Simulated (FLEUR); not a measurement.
# Collinear magnetic orders of 1 ML Cr on Rh(001), 1 substrate layers with FLEUR, part 3 of 3

Aim: find out whether 1 ML Cr on Rh(001), 1 substrate layers carries moments, and which collinear order costs least.

FLEUR MaX-R8.1; PBE; all-electron FLAPW film, Dirac cores, scalar-relativistic bands.

So far, largest spin moment in the muffin-tin sphere (μB): step 2 (start 1: ferro +) 3.25; step 3 (order 2, typed as antiferro q=(1/2,1/2,0) +-) 2.83; step 4 (order 3, typed as antiferro q=(0,1/2,0) +-) 3.04.

## (5) Order 4, typed as no spin polarisation

Without spin polarisation no moment can form, so the difference from the other runs is what forming moments gains.

The k list default-1 (kpts.xml, not shown) is a Γ-centred 10×10×1 mesh.

Contents of inp.xml:

```
<?xml version="1.0" encoding="UTF-8" standalone="no"?>
<fleurInput fleurInputVersion="0.39">
   <comment>
      CrRh
   </comment>
   <calculationSetup>
      <cutoffs Kmax="3.6" Gmax="10.8" GmaxXC="10.8" numbands="0"/>
      <scfLoop itmax="120" minDistance="0.00002" maxIterBroyd="15" imix="Anderson" alpha="0.03" precondParam="0.0" spinf="2.0" sdNocoIR="T"/>
      <coreElectrons ctail="T" frcor="F" kcrel="0" coretail_lmax="0"/>
      <xcFunctional name="pbe" relativisticCorrections="F"/>
      <magnetism jspins="1"/>
      <soc l_soc="F" theta="0.0" phi="0.0" spav="F"/>
      <expertModes spex="0" secvar="F"/>
      <geometryOptimization l_f="F" forcealpha="1.0" forcemix="BFGS" epsdisp="0.00001" epsforce="0.00001"/>
      <ldaU l_linMix="F" mixParam="0.05" spinf="1.0"/>
   </calculationSetup>
   <cell>
      <bzIntegration valenceElectrons="29.0" mode="hist" fermiSmearingEnergy="0.00110248">
         <kPointListSelection listName="default-1"/>
         <xi:include xmlns:xi="http://www.w3.org/2001/XInclude" href="kpts.xml"> </xi:include>
      </bzIntegration>
      <xi:include xmlns:xi="http://www.w3.org/2001/XInclude" href="sym.xml"> </xi:include>
      <filmLattice scale="1.0" dVac="8.92" dTilda="11.42">
         <bravaisMatrixFilm>
            <row-1>    5.0719587780120392     0.0000000000000000</row-1>
            <row-2>    0.0000000000000000     5.0719587780120392</row-2>
         </bravaisMatrixFilm>
         <vacuumEnergyParameters vacuum="1" spinUp="-.25" spinDown="-.25"/>
         <vacuumEnergyParameters vacuum="2" spinUp="-.25" spinDown="-.25"/>
      </filmLattice>
   </cell>
   <atomSpecies>
      <species name="Rhodium (Rh)" element="Rh" atomicNumber="45">
         <mtSphere radius="2.35" gridPoints="777" logIncrement="0.016"/>
         <atomicCutoffs lmax="8" lnonsphr="6"/>
         <electronConfig flipSpins="F">
            <coreConfig>(1s1/2) (2s1/2) (2p1/2) (2p3/2) (3s1/2) (3p1/2) (3p3/2) (4s1/2) (3d3/2) (3d5/2)</coreConfig>
            <valenceConfig>(4p1/2) (4p3/2) (5s1/2) (4d3/2) (4d5/2)</valenceConfig>
            <stateOccupation state="(5s1/2)" spinUp="0.500000" spinDown="0.500000"/>
            <stateOccupation state="(4d3/2)" spinUp="1.600000" spinDown="1.600000"/>
            <stateOccupation state="(4d5/2)" spinUp="2.400000" spinDown="2.400000"/>
         </electronConfig>
         <energyParameters s="5" p="5" d="4" f="4"/>
         <lo type="SCLO" l="1" n="4" eDeriv="0"/>
      </species>
      <species name="Chromium (Cr)" element="Cr" atomicNumber="24">
         <mtSphere radius="2.35" gridPoints="777" logIncrement="0.016"/>
         <atomicCutoffs lmax="8" lnonsphr="6"/>
         <electronConfig flipSpins="F">
            <coreConfig>(1s1/2) (2s1/2) (2p1/2) (2p3/2)</coreConfig>
            <valenceConfig>(3s1/2) (3p1/2) (3p3/2) (4s1/2) (3d3/2) (3d5/2)</valenceConfig>
            <stateOccupation state="(4s1/2)" spinUp="0.500000" spinDown="0.500000"/>
            <stateOccupation state="(3d3/2)" spinUp="1.000000" spinDown="1.000000"/>
            <stateOccupation state="(3d5/2)" spinUp="1.500000" spinDown="1.500000"/>
         </electronConfig>
         <energyParameters s="4" p="4" d="3" f="4"/>
         <lo type="SCLO" l="0" n="3" eDeriv="0"/>
         <lo type="SCLO" l="1" n="3" eDeriv="0"/>
      </species>
   </atomSpecies>
   <atomGroups>
      <atomGroup species="Rhodium (Rh)">
         <filmPos label="                   1">.0000000000 .0000000000 -1.7093837303</filmPos>
         <force calculate="T" relaxXYZ="TTT"/>
      </atomGroup>
      <atomGroup species="Chromium (Cr)">
         <filmPos label="                   2">1.000/2.000 1.000/2.000 1.7093837303</filmPos>
         <force calculate="T" relaxXYZ="TTT"/>
      </atomGroup>
   </atomGroups>
   <output dos="F" band="F" slice="F">
      <bandDOS minEnergy="-.5*Htr" maxEnergy="0.5*Htr" sigma="0.015" storeEVData="T"/>
      <plotting iplot="0" polar="F">
         <plot TwoD="T" vec1="  1.0  0.0  0.0" vec2="  0.0  1.0  0.0" vec3="  0.0  0.0  1.0" zero="  0.0  0.0 -0.5" file="plot"/>
      </plotting>
      <moessbauerParams electricFieldGradient="F" isomerShift="F" coreHyperfine="F" valenceHyperfine="F"/>
   </output>
</fleurInput>
```

Contents of crystal.txt:

```
CrRh
&input film=T cartesian=F /
2.68396500000  0.00000000000  0.00000000000
0.00000000000  2.68396500000  0.00000000000
0.00000000000  0.00000000000  1.00000000000
1.8897261246
1.0 1.0 1.0

2
45 0.00000000000  0.00000000000  -1.70938373032
24 0.50000000000  0.50000000000  1.70938373032

&kpt div1=10 div2=10 div3=1 gamma=T /
```

The run is started by

```bash
$ OMP_NUM_THREADS=1 inpgen -f crystal.txt > inpgen.log  # inp.xml is then edited as shown
$ OMP_NUM_THREADS=1 mpirun -n 4 fleur_MPI > fleur.log
```

Output:

```text
[banner, memory and clock lines left out]
Welcome to FLEUR        (www.flapw.de)
      MaX-Release 8.1          (www.max-centre.eu)

 ========== k-point set info ==========
 Selected k-point list: default-1
 k-point list type: mesh
 0 x 0 x 0
 Number of k points: 24

 [... set-up left out ...]
 Iteration:     1   Distance:      32.66745781 me/bohr^3
 Iteration:     2   Distance:      23.53545586 me/bohr^3
 Iteration:     3   Distance:      18.39898690 me/bohr^3
 Iteration:     4   Distance:      25.30134659 me/bohr^3
 Iteration:     5   Distance:       8.46613362 me/bohr^3
[...]
<FermiEnergy value="-0.1742363488" units="Htr"/>
         [... left out ...]
         <totalEnergy value="    -5836.0593444089" units="Htr">
            <sumOfEigenvalues value="    -3502.5640084820">
               <coreElectrons value="-3471.4072169002"/>
               <valenceElectrons value="-31.1567915818"/>
            </sumOfEigenvalues>
         [... left out ...]
            <freeEnergy value="-5836.0599508125"/>
            <extrapolationTo0K value="-5836.0596476107"/>
         </totalEnergy>
         <densityConvergence units="me/bohr^3">
            <chargeDensity spin="1" distance="0.0000171568"/>
         </densityConvergence>
      </iteration>
```

Elapsed: 16 s, on 4 MPI ranks of AMD EPYC 9R45, shared host; peak memory 0.24 GiB.

Read from the output:

```yaml
free_energy: -158807.2815 eV
program_s_band_gap_on_this_mesh_in_a_metal_only_a_level_spacing: 0.01658 eV
final_state: non-magnetic (no spin polarisation)
```

It lies 246 meV a seeded atom over the first start.

## (6) Ranking

Free energies are divided by the number of seeded atoms, so that cells of unlike size compare. Wavevectors q in the names are fractions of the primitive cell's reciprocal vectors.

Orders:

```tsv
start	final state	typed order kept	energy over the lowest (meV a seeded atom)	largest sphere moment (μB)	net moment (μB a primitive cell)	mesh matched	CPU time (s)
ferro +	ferromagnetic	yes	220.5	3.245	3.805	yes	157.2
antiferro q=(1/2,1/2,0) +-	antiferromagnetic	yes	12.82	2.829	0	yes	336.3
antiferro q=(0,1/2,0) +-	antiferromagnetic	yes	0	3.041	0	yes	299.9
no spin polarisation	non-magnetic	-	466.6	0	0	yes	61.36
```

## (7) Spin–orbit coupling, moments along z

Spin–orbit coupling ties the spins to the lattice and lets orbital moments form.

A new self-consistent run of the start antiferro q=(0,1/2,0) +-, with the moments along z. The k list default-1 (kpts.xml, not shown) is a Γ-centred 10×5×1 mesh.

Contents of inp.xml:

```
<?xml version="1.0" encoding="UTF-8" standalone="no"?>
<fleurInput fleurInputVersion="0.39">
   <comment>
      CrRh
   </comment>
   <calculationSetup>
      <cutoffs Kmax="3.6" Gmax="10.8" GmaxXC="10.8" numbands="138"/>
      <scfLoop itmax="120" minDistance="0.00002" maxIterBroyd="15" imix="Anderson" alpha="0.03" precondParam="0.0" spinf="2.0" sdNocoIR="T"/>
      <coreElectrons ctail="T" frcor="F" kcrel="0" coretail_lmax="0"/>
      <xcFunctional name="pbe" relativisticCorrections="F"/>
      <magnetism jspins="2"/>
      <soc l_soc="T" theta="0.0" phi="0.0" spav="F"/>
      <expertModes spex="0" secvar="F"/>
      <geometryOptimization l_f="F" forcealpha="1.0" forcemix="BFGS" epsdisp="0.00001" epsforce="0.00001"/>
      <ldaU l_linMix="F" mixParam="0.05" spinf="1.0"/>
   </calculationSetup>
   <cell>
      <bzIntegration valenceElectrons="58.0" mode="hist" fermiSmearingEnergy="0.00110248">
         <kPointListSelection listName="default-1"/>
         <xi:include xmlns:xi="http://www.w3.org/2001/XInclude" href="kpts.xml"> </xi:include>
      </bzIntegration>
      <xi:include xmlns:xi="http://www.w3.org/2001/XInclude" href="sym.xml"> </xi:include>
      <filmLattice scale="1.0" dVac="8.92" dTilda="11.42">
         <bravaisMatrixFilm>
            <row-1>    5.0719587780120392     0.0000000000000000</row-1>
            <row-2>    0.0000000000000000    10.1439175560240784</row-2>
         </bravaisMatrixFilm>
         <vacuumEnergyParameters vacuum="1" spinUp="-.25" spinDown="-.25"/>
         <vacuumEnergyParameters vacuum="2" spinUp="-.25" spinDown="-.25"/>
      </filmLattice>
   </cell>
   <atomSpecies>
      <species name="Rhodium (Rh)" element="Rh" atomicNumber="45">
         <mtSphere radius="2.35" gridPoints="777" logIncrement="0.016"/>
         <atomicCutoffs lmax="8" lnonsphr="6"/>
         <electronConfig flipSpins="F">
            <coreConfig>(1s1/2) (2s1/2) (2p1/2) (2p3/2) (3s1/2) (3p1/2) (3p3/2) (4s1/2) (3d3/2) (3d5/2)</coreConfig>
            <valenceConfig>(4p1/2) (4p3/2) (5s1/2) (4d3/2) (4d5/2)</valenceConfig>
            <stateOccupation state="(5s1/2)" spinUp="0.500000" spinDown="0.500000"/>
            <stateOccupation state="(4d3/2)" spinUp="1.600000" spinDown="1.600000"/>
            <stateOccupation state="(4d5/2)" spinUp="2.400000" spinDown="2.400000"/>
         </electronConfig>
         <energyParameters s="5" p="5" d="4" f="4"/>
         <lo type="SCLO" l="1" n="4" eDeriv="0"/>
      </species>
      <species name="Chromium (2.500" element="Cr" atomicNumber="24">
         <mtSphere radius="2.35" gridPoints="777" logIncrement="0.016"/>
         <atomicCutoffs lmax="8" lnonsphr="6"/>
         <electronConfig flipSpins="F">
            <coreConfig>(1s1/2) (2s1/2) (2p1/2) (2p3/2)</coreConfig>
            <valenceConfig>(3s1/2) (3p1/2) (3p3/2) (4s1/2) (3d3/2) (3d5/2)</valenceConfig>
            <stateOccupation state="(4s1/2)" spinUp="0.5" spinDown="0.5"/>
            <stateOccupation state="(3d3/2)" spinUp="1.0" spinDown="1.0"/>
            <stateOccupation state="(3d5/2)" spinUp="2.75" spinDown="0.25"/>
         </electronConfig>
         <energyParameters s="4" p="4" d="3" f="4"/>
         <lo type="SCLO" l="0" n="3" eDeriv="0"/>
         <lo type="SCLO" l="1" n="3" eDeriv="0"/>
      </species>
      <species name="Chromium (-2.500" element="Cr" atomicNumber="24">
         <mtSphere radius="2.35" gridPoints="777" logIncrement="0.016"/>
         <atomicCutoffs lmax="8" lnonsphr="6"/>
         <electronConfig flipSpins="F">
            <coreConfig>(1s1/2) (2s1/2) (2p1/2) (2p3/2)</coreConfig>
            <valenceConfig>(3s1/2) (3p1/2) (3p3/2) (4s1/2) (3d3/2) (3d5/2)</valenceConfig>
            <stateOccupation state="(4s1/2)" spinUp="0.5" spinDown="0.5"/>
            <stateOccupation state="(3d3/2)" spinUp="1.0" spinDown="1.0"/>
            <stateOccupation state="(3d5/2)" spinUp="0.25" spinDown="2.75"/>
         </electronConfig>
         <energyParameters s="4" p="4" d="3" f="4"/>
         <lo type="SCLO" l="0" n="3" eDeriv="0"/>
         <lo type="SCLO" l="1" n="3" eDeriv="0"/>
      </species>
   </atomSpecies>
   <atomGroups>
      <atomGroup species="Rhodium (Rh)">
         <filmPos label="                   1">.0000000000 .0000000000 -1.7093837303</filmPos>
         <filmPos label="                   2">.0000000000 1.000/2.000 -1.7093837303</filmPos>
         <force calculate="T" relaxXYZ="TTT"/>
      </atomGroup>
      <atomGroup species="Chromium (2.500">
         <filmPos label="                   3">1.000/2.000 1.000/4.000 1.7093837303</filmPos>
         <force calculate="T" relaxXYZ="TTT"/>
      </atomGroup>
      <atomGroup species="Chromium (-2.500">
         <filmPos label="                   4">1.000/2.000 -1.000/4.000 1.7093837303</filmPos>
         <force calculate="T" relaxXYZ="TTT"/>
      </atomGroup>
   </atomGroups>
   <output dos="F" band="F" slice="F">
      <bandDOS minEnergy="-.5*Htr" maxEnergy="0.5*Htr" sigma="0.015" storeEVData="T"/>
      <plotting iplot="0" polar="F">
         <plot TwoD="T" vec1="  1.0  0.0  0.0" vec2="  0.0  1.0  0.0" vec3="  0.0  0.0  1.0" zero="  0.0  0.0 -0.5" file="plot"/>
      </plotting>
      <moessbauerParams electricFieldGradient="F" isomerShift="F" coreHyperfine="F" valenceHyperfine="F"/>
   </output>
</fleurInput>
```

Contents of crystal.txt:

```
CrRh
&input film=T cartesian=F /
2.68396500000  0.00000000000  0.00000000000
0.00000000000  5.36793000000  0.00000000000
0.00000000000  0.00000000000  1.00000000000
1.8897261246
1.0 1.0 1.0

4
45 0.00000000000  0.00000000000  -1.70938373032
45 0.00000000000  0.50000000000  -1.70938373032
24 0.50000000000  0.25000000000  1.70938373032 : 2.500
24 0.50000000000  0.75000000000  1.70938373032 : -2.500

&soc 0.0000000 0.0000000 /
&kpt div1=10 div2=5 div3=1 gamma=T /
```

Output:

```text
[banner, memory and clock lines left out]
Welcome to FLEUR        (www.flapw.de)
      MaX-Release 8.1          (www.max-centre.eu)

 ========== k-point set info ==========
 Selected k-point list: default-1
 k-point list type: mesh
 0 x 0 x 0
 Number of k points: 28

 [... set-up left out ...]
 Iteration:     1   Distance:      31.26334926 me/bohr^3
 Iteration:     2   Distance:      21.98312594 me/bohr^3
 Iteration:     3   Distance:      16.87724980 me/bohr^3
 Iteration:     4   Distance:      16.96299269 me/bohr^3
 Iteration:     5   Distance:       8.16915089 me/bohr^3
 Iteration:     6   Distance:       6.54990528 me/bohr^3
 Iteration:     7   Distance:       6.55446272 me/bohr^3
 Iteration:     8   Distance:       6.27400875 me/bohr^3
 Iteration:     9   Distance:       5.53004543 me/bohr^3
 Iteration:    10   Distance:       5.37014706 me/bohr^3
[... 21 iterations left out ...]
 Iteration:    32   Distance:       0.00148656 me/bohr^3
 Iteration:    33   Distance:       0.00132670 me/bohr^3
 Iteration:    34   Distance:       0.00070929 me/bohr^3
 Iteration:    35   Distance:       0.00028635 me/bohr^3
 Iteration:    36   Distance:       0.00028465 me/bohr^3
 Iteration:    37   Distance:       0.00026706 me/bohr^3
 Iteration:    38   Distance:       0.00006609 me/bohr^3
 Iteration:    39   Distance:       0.00002478 me/bohr^3
 Iteration:    40   Distance:       0.00002291 me/bohr^3
 Iteration:    41   Distance:       0.00001339 me/bohr^3

 ********************************************************************
 Run finished successfully
 Stop message:
   all done
 ********************************************************************

--- out.xml (last complete iteration) ---
<iteration numberForCurrentRun="   41" overallNumber="   41">
         [... left out ...]
         <bandgap value="0.0032379316" units="eV"/>
         <sumValenceSingleParticleEnergies value="-61.9845905408" units="Htr"/>
         <FermiEnergy value="-0.1752802497" units="Htr"/>
         [... left out ...]
         <magneticMomentsInMTSpheres units="muBohr">
            <globalMagMoment atomType="1" vec="0.00000   0.00000   0.00000"/>
            <globalMagMoment atomType="2" vec="0.00000   0.00000   3.04216"/>
            <globalMagMoment atomType="3" vec="0.00000   0.00000  -3.04216"/>
         </magneticMomentsInMTSpheres>
         <orbitalMomentsInMTSpheres units="muBohr">
            <globalMagMoment atomType="1" vec="0.00000   0.00000   0.00000"/>
            <globalMagMoment atomType="2" vec="0.00000   0.00000  -0.00638"/>
            <globalMagMoment atomType="3" vec="0.00000   0.00000   0.00638"/>
         </orbitalMomentsInMTSpheres>
         [... left out ...]
         <totalEnergy value="   -11672.1627299686" units="Htr">
            <sumOfEigenvalues value="    -7003.8392820111">
               <coreElectrons value="-6941.8546914703"/>
               <valenceElectrons value="-61.9845905408"/>
            </sumOfEigenvalues>
         [... left out ...]
            <freeEnergy value="-11672.1635986447"/>
            <extrapolationTo0K value="-11672.1631643066"/>
         </totalEnergy>
         <densityConvergence units="me/bohr^3">
            <chargeDensity spin="1" distance="0.0000096961"/>
            <chargeDensity spin="2" distance="0.0000090139"/>
            <overallChargeDensity distance="0.0000133935"/>
            <spinDensity distance="0.0000130822"/>
         </densityConvergence>
      </iteration>
```

It took 3 min on 4 MPI ranks; peak memory 0.88 GiB; 12 min of CPU time.

Spin moment in the muffin-tin sphere by atom:

```tsv
atom	spin moment in the muffin-tin sphere (μB)
Rh1	0.00
Rh2	0.00
Cr3	3.04
Cr4	-3.04
```

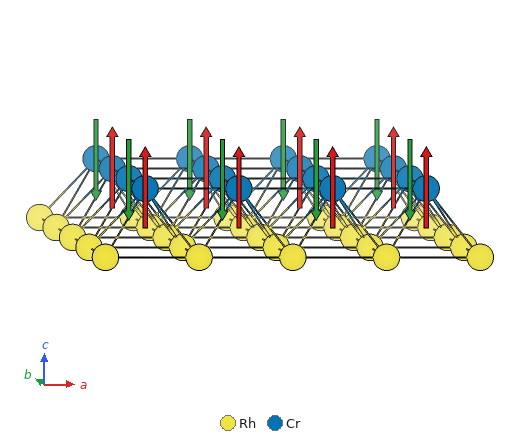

Spin moment in the muffin-tin sphere as arrows, the longest 3.04 μB. Up and down stand for the sign. Arrows give size and sign along the axis of quantisation, drawn up and down the page. The two directions have two colours. 4×2×1 cells are drawn. Some periodic images of atoms are drawn too.

Read from the output:

- free energy: -317615.7520 eV
- program's band gap on this mesh (in a metal only a level spacing): 0.003238 eV
- magnetization: 0 μB
- final state: antiferromagnetic
- orbital moment along the spin: -0.00638 μB

Orbital moment in the sphere, along the spin axis by atom:

```tsv
atom	orbital moment in the sphere, along the spin axis (μB)
Rh1	0.0000
Rh2	0.0000
Cr3	-0.0064
Cr4	0.0064
```

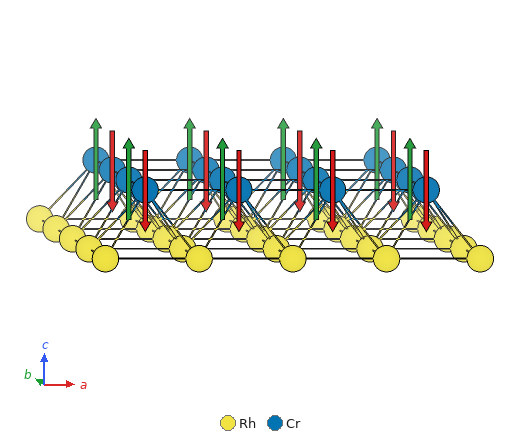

Orbital moment in the sphere, along the spin axis as arrows, the longest 0.00638 μB. Up and down stand for the sign. Arrows give size and sign along the axis of quantisation, drawn up and down the page. The two directions have two colours. 4×2×1 cells are drawn. Some periodic images of atoms are drawn too.

## (8) Results

- lowest state found: antiferromagnetic (typed antiferro q=(0,1/2,0) +-)
- largest site spin moment: 3.04 μB
- next finished state: antiferromagnetic, 12.8 meV a seeded atom higher
- energy gained by spin polarisation: 467 meV a seeded atom
- orbital moment on the atom of largest spin, along its spin (spin–orbit run): -0.00638 μB

What this shows: The lowest state found is antiferromagnetic, reached from the start antiferro q=(0,1/2,0) +-, with moments up to 3.04 μB. The next finished state costs 13 meV a seeded atom. On the atom of largest spin the orbital moment is almost quenched. This is the lowest of 4 finished starts, no proof of the ground state. With one substrate layer the cell is a free-standing, unrelaxed film and no surface.

[Logs and program files are shortened in this print: banners, set-up blocks, solver, clock and traceback lines can be left out without a mark of their own.]

[Logs are printed without paths, hosts, clocks, repeated set-up lines and the standing remarks that a program may print on its own settings, such as how far it seeks lower states.]

[Hosts, paths, dates, database ids (printed as entryN), source tags and the programs' standing remarks are cut or masked in the printed files.]

[Where a cell is said to come from a database of computed structures, the database is the Materials Project.]
